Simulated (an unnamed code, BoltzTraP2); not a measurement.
**Na3SBr (invented, antiperovskite type): deformation potentials from strained cells**

Wanted: volume and shear deformation potentials of Na3SBr (invented, antiperovskite type), with elastic constants from the same runs. The cell was relaxed beforehand at this level; its volume lies 29.2 % under that of the starting entry.

Method: DFT LDA, scalar-relativistic, plane waves, PAW, in the unnamed code.

### Step 1. Starting point

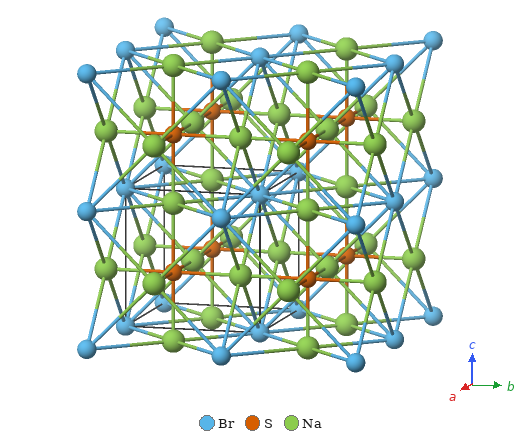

The starting structure, seen slightly off an axis (bromine blue, sulfur orange, sodium green). 2×2×2 cells are drawn. Some periodic images of atoms are drawn too.

Structure file:

```cif
data_structure
_symmetry_space_group_name_H-M 'P 1'
_symmetry_Int_Tables_number 1
_cell_length_a 5.0988
_cell_length_b 5.0988
_cell_length_c 5.0988
_cell_angle_alpha 90.000
_cell_angle_beta 90.000
_cell_angle_gamma 90.000
_cell_volume 132.56
loop_
_atom_site_label
_atom_site_type_symbol
_atom_site_fract_x
_atom_site_fract_y
_atom_site_fract_z
_atom_site_occupancy
Br1 Br 0.00000 0.00000 0.00000 1
S2 S 0.50000 0.50000 0.50000 1
Na3 Na 0.50000 0.50000 0.00000 1
Na4 Na 0.50000 0.00000 0.50000 1
Na5 Na 0.00000 0.50000 0.50000 1
```

### Step 2. Tighter thresholds

The runs that follow take small differences, which need a base closer to rest than an ordinary relaxation gives.

Input file input.yaml:

```yaml
crystal:
  lattice:
    - [5.0988497261, 0.0, 0.0]
    - [0.0, 5.0988497261, 0.0]
    - [0.0, 0.0, 5.0988497261]
  atoms:
    - { symbol: Br, position: [0.0, 0.0, 0.0] }
    - { symbol: S, position: [0.5, 0.5, 0.5] }
    - { symbol: Na, position: [0.5, 0.5, 0.0] }
    - { symbol: Na, position: [0.5, 0.0, 0.5] }
    - { symbol: Na, position: [0.0, 0.5, 0.5] }
kpoints:
  mp_grid: { grid: [6, 6, 6] }
hamiltonian:
  xc: lda
scf:
  occupations: { method: fixed }
output:
  forces: true
  stress: true
  eigenvalues: true
  write_density: true
  write_potential: true
  elf: true
  volumetric_format: npy
relax:
  adjacent_minimum: "off"
  f_tol: 0.001
  max_steps: 60
  cell: { stress_tol: 0.01 }
```

Command:

```console
> dft run input.yaml --threads 4 --pin off --max-ram 9216MiB --backend cpu --events-out ev --progress --plain --runs-dir out
```

Numbers of over 12 decimals in the logs are rounded to 6 here.

Log:

```text
Engine: dft, aarch64-unknown-linux-gnu
Pseudopotentials: kind: paw
Pseudopotential: Br, paw, valence charge 7, recommended cutoff 420 eV (normal), Br.paw
Pseudopotential: S, paw, valence charge 6, recommended cutoff 420 eV (normal), S.paw
Pseudopotential: Na, paw, valence charge 9, recommended cutoff 420 eV (normal), Na.paw
Functional definition: SPW92
  exchange = slater_x
  correlation = pw_c
[...]
F+E_penalty+E_count = -7968.97773458 eV   max|allowed force component| = 7.198e-30 eV/Å   (the final SCF, on the basis selected at the relaxed cell)
  cell:  # Å, volume = 132.5164 Å³
    - [5.098274, 0, 0]
    - [0, 5.098274, 0]
    - [0, 0, 5.098274]
  atoms:
    - { symbol: Br, position: [0, 0, 0] }
    - { symbol: S, position: [0.5, 0.5, 0.5] }
    - { symbol: Na, position: [0.5, 0.5, 0] }
    - { symbol: Na, position: [0.5, 0, 0.5] }
    - { symbol: Na, position: [0, 0.5, 0.5] }
[key lines of the parts left out:]
SCF converged after 8 iterations
Free energy (F): -7968.977735 eV
Fermi energy:    1.245300 eV
P = ⅓ Tr σ = -0.0086 GPa (-0.086 kbar)
```

Wall time 3.1 s (4 threads of Arm Neoverse V2, shared host); peak memory 0.42 GiB.

Little changed from the start: no atom moved by 0.005 Å and no cell edge by 0.1 %.

This step gave:

* free energy: -7968.9777 eV
* pressure: -0.008639 GPa
* energy per atom: -1593.7955 eV
* volume per atom: 26.50 Å³
* VBM k: 0, 0, 0
* CBM k: 0, 0, 0
* gap on the ground-state mesh: 2.414 eV
* direct gap on the ground-state mesh: 2.414 eV

### Step 3. Effective masses

The curvature is taken from levels at small steps around each extremum, in 13 directions and at two step lengths.

Input file input.yaml:

```yaml
crystal:
  lattice:
    - [5.0982744851, 0.0, 0.0]
    - [0.0, 5.0982744851, 0.0]
    - [0.0, 0.0, 5.0982744851]
  atoms:
    - { symbol: Br, position: [0.0, 0.0, 0.0] }
    - { symbol: S, position: [0.5, 0.5, 0.5] }
    - { symbol: Na, position: [0.5, 0.5, 0.0] }
    - { symbol: Na, position: [0.5, 0.0, 0.5] }
    - { symbol: Na, position: [0.0, 0.5, 0.5] }
kpoints:
  mp_grid: { grid: [6, 6, 6] }
hamiltonian:
  xc: lda
scf:
  occupations: { method: gaussian, width: 0.01 }
  n_extra_bands: 11
output:
  eigenvalues: true
  eigenstates:
    kpoints:
      - [0.0, 0.0, 0.0]
      - [0.006491325, 0.0, 0.0]
      - [0.0, 0.006491325, 0.0]
      - [0.0, 0.0, 0.006491325]
      - [0.00459006, 0.00459006, 0.0]
      - [0.00459006, -0.00459006, 0.0]
      - [0.00459006, 0.0, 0.00459006]
      - [0.00459006, 0.0, -0.00459006]
      [... 151 more points cut here ...]
checkpoint:
  read: start.run
  write: ck
  compress: false
  write_wavefunctions: false
  write_every: 100000
```

Log:

```text
[...]
Crystal: 5 atoms, lattice volume = 132.516 Å³
Basis set: ecut = 420 eV, 2553 PW (Γ)
Bands: 31, of which v1, the nominal top of the filled ones, is band 20 counted from 1 (19 counted from 0)
Symmetry: 48 space group operations
[...]
k-points: 20 of 216
[...]
--- Band table (eV; the first three rows and the last of 20) ---
  k-point 0: bands = [... 16 lower, -0.1196, 1.2453, 1.2453, 1.2453, 3.6596, 6.2900, 6.2900, 9.2540, ... 7 higher]
  k-point 1: bands = [... 16 lower, -0.0768, 0.9429, 1.1931, 1.1931, 4.1338, 6.4424, 6.5772, 9.0431, ... 7 higher]
  k-point 2: bands = [... 16 lower, 0.0219, 0.4734, 1.0749, 1.0749, 5.1212, 6.8688, 6.8754, 8.8229, ... 7 higher]
  k-point 19: bands = [... 16 lower, -0.3057, 0.4200, 0.4200, 0.4200, 7.4471, 7.4471, 7.4471, 7.9955, ... 7 higher]
[key lines of the parts left out:]
SCF converged after 3 iterations
Free energy (F): -7968.977735 eV
Fermi energy:    2.452487 eV
```

Wall time 6 s (4 threads); peak memory 0.55 GiB; 23 s of CPU time.

Numbers from this step:

| Quantity | Value |
| --- | --- |
| gap | 2.414 eV |
| least direct gap at the extrema | 2.414 eV |

Principal masses from central differences at 0.008 and 0.03 1/Å; none where several bands meet, where no mass tensor could be fitted or where the gap at the point is too small for a parabola. Band extrema:

```tsv
band	point	k1	k2	k3	valleys in the zone	degeneracy	E - E_VBM (eV)	direct gap there (eV)	m1 (m_e)	m2 (m_e)	m3 (m_e)	DOS mass of one valley (m_e)	conductivity mass (m_e)	non-parabolicity (1/eV)
conduction	Γ	0	0	0	1	1	2.414	2.414	0.293	0.293	0.293	0.293	0.293	-
valence	Γ	0	0	0	1	3	0	2.414	-	-	-	-	-	-
valence	M	0	-0.5	-0.5	3	1	-0.1883	4.379	0.804	12.3	12.3	4.95	2.13	-
```

The refined gap is 2.414 eV, within a few meV of the value on the ground-state mesh. The valence top is threefold here, which spin–orbit coupling would split.

### Step 4. Strained cell: uniform, +0.5 %

Uniform scaling of the cell gives the volume potentials and the stiffness against it.

The cell differs from the one that the last finished run ended in (a 5.098 → 5.124 Å, b 5.098 → 5.124 Å, c 5.098 → 5.124 Å).

Input file input.yaml:

```yaml
crystal:
  lattice:
    - [5.1237658575, 0.0, 0.0]
    - [0.0, 5.1237658575, 0.0]
    - [0.0, 0.0, 5.1237658575]
  atoms:
    - { symbol: Br, position: [0.0, 0.0, 0.0] }
    - { symbol: S, position: [0.5, 0.5, 0.5] }
    - { symbol: Na, position: [0.5, 0.5, 0.0] }
    - { symbol: Na, position: [0.5, 0.0, 0.5] }
    - { symbol: Na, position: [0.0, 0.5, 0.5] }
kpoints:
  mp_grid: { grid: [4, 4, 4] }
hamiltonian:
  xc: lda
scf:
  occupations: { method: gaussian, width: 0.01 }
  n_extra_bands: 9
output:
  forces: true
  stress: true
  eigenvalues: true
  eigenstates: { kpoints: [[0.0, 0.0, 0.0], [0.0, 0.0, 0.0]] }
  write_potential: true
  volumetric_format: npy
```

Log:

```text
[...]
Crystal: 5 atoms, lattice volume = 134.514 Å³
Basis set: ecut = 420 eV, 2601 PW (Γ)
Bands: 29, of which v1, the nominal top of the filled ones, is band 20 counted from 1 (19 counted from 0)
Symmetry: 48 space group operations
[...]
k-points: 10 of 64
[...]
k-point 0: bands = [... 16 lower, -0.1907, 1.1464, 1.1464, 1.1464, 3.5374, 6.1837, 6.1837, 9.1457, ... 5 higher]
  k-point 1: bands = [... 16 lower, -0.1028, 0.6059, 1.0411, 1.0411, 4.4647, 6.5194, 6.6774, 8.7858, ... 5 higher]
  k-point 2: bands = [... 16 lower, 0.0057, 0.1909, 0.9142, 0.9142, 5.8561, 6.2737, 7.1628, 8.2615, ... 5 higher]
  k-point 9: bands = [... 16 lower, -0.3710, 0.3410, 0.3410, 0.3410, 7.3052, 7.3052, 7.3052, 7.8530, ... 5 higher]
[key lines of the parts left out:]
SCF converged after 7 iterations
Free energy (F): -7968.974950 eV
Fermi energy:    2.341885 eV
P = ⅓ Tr σ = -0.3475 GPa (-3.475 kbar)
```

Run time: 0.87 s. Hardware: 4 threads; peak memory 0.37 GiB.

A gap read on the k-mesh alone can miss the band edges.

From the run's Fermi level; bands 1 to 20 are filled. Levels at the listed points:

```tsv
k1	k2	k3	band 18 (eV)	band 19 (eV)	band 20 (eV)	band 21 (eV)	band 22 (eV)	band 23 (eV)
0	0	0	-1.196	-1.196	-1.196	1.196	3.842	3.842
0	0	0	-1.196	-1.196	-1.196	1.196	3.842	3.842
```

The pressure is -0.35 GPa.

### Step 5. Strained cell: uniform, -0.5 %

The opposite sign, so that central differences cancel the even orders.

The cell differs from the one that the last finished run ended in (a 5.124 → 5.073 Å, b 5.124 → 5.073 Å, c 5.124 → 5.073 Å).

input.yaml, as its differences from that of step 4:

```diff
@@ -2,5 +2,5 @@
   lattice:
-    - [5.1237658575, 0.0, 0.0]
-    - [0.0, 5.1237658575, 0.0]
-    - [0.0, 0.0, 5.1237658575]
+    - [5.0727831127, 0.0, 0.0]
+    - [0.0, 5.0727831127, 0.0]
+    - [0.0, 0.0, 5.0727831127]
   atoms:
```

Log:

```text
[...]
Crystal: 5 atoms, lattice volume = 130.539 Å³
Basis set: ecut = 420 eV, 2517 PW (Γ)
Bands: 29, of which v1, the nominal top of the filled ones, is band 20 counted from 1 (19 counted from 0)
Symmetry: 48 space group operations
[...]
k-points: 10 of 64
[...]
k-point 0: bands = [... 16 lower, -0.0466, 1.3481, 1.3481, 1.3481, 3.7851, 6.3980, 6.3980, 9.3646, ... 5 higher]
  k-point 1: bands = [... 16 lower, 0.0447, 0.7850, 1.2360, 1.2360, 4.7367, 6.7363, 6.9334, 9.0293, ... 5 higher]
  k-point 2: bands = [... 16 lower, 0.1579, 0.3523, 1.1012, 1.1012, 6.1267, 6.6103, 7.3673, 8.5764, ... 5 higher]
  k-point 9: bands = [... 16 lower, -0.2388, 0.5022, 0.5022, 0.5022, 7.5922, 7.5922, 7.5922, 8.1408, ... 5 higher]
[key lines of the parts left out:]
SCF converged after 7 iterations
Free energy (F): -7968.975058 eV
Fermi energy:    2.566614 eV
P = ⅓ Tr σ = 0.3577 GPa (3.577 kbar)
```

Wall time 0.86 s (4 threads); peak memory 0.36 GiB.

From the run's Fermi level; bands 1 to 20 are filled. Levels at the listed points:

```tsv
k1	k2	k3	band 18 (eV)	band 19 (eV)	band 20 (eV)	band 21 (eV)	band 22 (eV)	band 23 (eV)
0	0	0	-1.218	-1.218	-1.218	1.218	3.831	3.831
0	0	0	-1.218	-1.218	-1.218	1.218	3.831	3.831
```

The pressure is 0.36 GPa.

The run ends at a pressure of 0.36 GPa.

### Step 6. Strained cell: along z, +0.5 %

A stretch along z lowers the symmetry: it can split degenerate edges and shift valleys on the z axis against those on x and y.

The cell differs from the one that the last finished run ended in (a 5.073 → 5.098 Å, b 5.073 → 5.098 Å, c 5.073 → 5.124 Å).

input.yaml, as its differences from that of step 5:

```diff
@@ -2,5 +2,5 @@
   lattice:
-    - [5.0727831127, 0.0, 0.0]
-    - [0.0, 5.0727831127, 0.0]
-    - [0.0, 0.0, 5.0727831127]
+    - [5.0982744851, 0.0, 0.0]
+    - [0.0, 5.0982744851, 0.0]
+    - [0.0, 0.0, 5.1237658575]
   atoms:
```

Log:

```text
[...]
Crystal: 5 atoms, lattice volume = 133.179 Å³
Basis set: ecut = 420 eV, 2561 PW (Γ)
Bands: 29, of which v1, the nominal top of the filled ones, is band 20 counted from 1 (19 counted from 0)
Symmetry: 16 space group operations
[...]
k-points: 18 of 64
[...]
k-point 0: bands = [... 16 lower, -0.1391, 1.2106, 1.2135, 1.2135, 3.6186, 6.2370, 6.2720, 9.2077, ... 5 higher]
  k-point 1: bands = [... 16 lower, -0.0513, 0.6663, 1.1064, 1.1064, 4.5515, 6.6058, 6.7415, 8.8719, ... 5 higher]
  k-point 2: bands = [... 16 lower, 0.0572, 0.2477, 0.9778, 0.9778, 5.9429, 6.3709, 7.2381, 8.3751, ... 5 higher]
  k-point 17: bands = [... 16 lower, -0.3235, 0.3913, 0.3913, 0.3992, 7.3759, 7.4114, 7.4114, 7.9383, ... 5 higher]
[key lines of the parts left out:]
SCF converged after 7 iterations
Free energy (F): -7968.976564 eV
Fermi energy:    2.416049 eV
P = ⅓ Tr σ = -0.1222 GPa (-1.222 kbar)
```

Wall time 1.2 s (4 threads); peak memory 0.4 GiB.

From the run's Fermi level; bands 1 to 20 are filled. Levels at the listed points:

```tsv
k1	k2	k3	band 18 (eV)	band 19 (eV)	band 20 (eV)	band 21 (eV)	band 22 (eV)	band 23 (eV)
0	0	0	-1.205	-1.203	-1.203	1.203	3.821	3.856
0	0	0	-1.205	-1.203	-1.203	1.203	3.821	3.856
```

At this level the gap is 2.41 eV on the k-mesh of the self-consistent run, which can miss the band edges.

### Step 7. Strained cell: along z, -0.5 %

The opposite sign, so that central differences cancel the even orders.

The cell differs from the one that the last finished run ended in (c 5.124 → 5.073 Å).

input.yaml, as its differences from that of step 6:

```diff
@@ -4,3 +4,3 @@
     - [0.0, 5.0982744851, 0.0]
-    - [0.0, 0.0, 5.1237658575]
+    - [0.0, 0.0, 5.0727831127]
   atoms:
```

Log:

```text
[...]
Crystal: 5 atoms, lattice volume = 131.854 Å³
Basis set: ecut = 420 eV, 2545 PW (Γ)
Bands: 29, of which v1, the nominal top of the filled ones, is band 20 counted from 1 (19 counted from 0)
Symmetry: 16 space group operations
[...]
k-points: 18 of 64
[...]
k-point 0: bands = [... 16 lower, -0.0866, 1.2786, 1.2786, 1.2819, 3.7012, 6.3082, 6.3437, 9.2699, ... 5 higher]
  k-point 1: bands = [... 16 lower, -0.0085, 0.7228, 1.1685, 1.1685, 4.6472, 6.6484, 6.8679, 8.9416, ... 5 higher]
  k-point 2: bands = [... 16 lower, 0.1047, 0.2937, 1.0354, 1.0354, 6.0373, 6.5101, 7.2906, 8.4605, ... 5 higher]
  k-point 17: bands = [... 16 lower, -0.2815, 0.4425, 0.4502, 0.4502, 7.4832, 7.4832, 7.5192, 8.0391, ... 5 higher]
[key lines of the parts left out:]
SCF converged after 7 iterations
Free energy (F): -7968.976598 eV
Fermi energy:    2.491566 eV
P = ⅓ Tr σ = 0.1129 GPa (1.129 kbar)
```

Wall time 1.2 s (4 threads); peak memory 0.4 GiB.

From the run's Fermi level; bands 1 to 20 are filled. Levels at the listed points:

```tsv
k1	k2	k3	band 18 (eV)	band 19 (eV)	band 20 (eV)	band 21 (eV)	band 22 (eV)	band 23 (eV)
0	0	0	-1.213	-1.213	-1.21	1.21	3.817	3.852
0	0	0	-1.213	-1.213	-1.21	1.21	3.817	3.852
```

The run ends at a pressure of 0.11 GPa.

[end of part 1 of 2]

[Launcher and loader lines and one remark on files are left out of these logs.]

[Logs are printed without paths, hosts, clocks, repeated set-up lines and the standing remarks that a program may print on its own settings, such as how far it seeks lower states.]

[Hosts, paths, dates, database ids (printed as entryN), source tags and the programs' standing remarks are cut or masked in the printed files.]
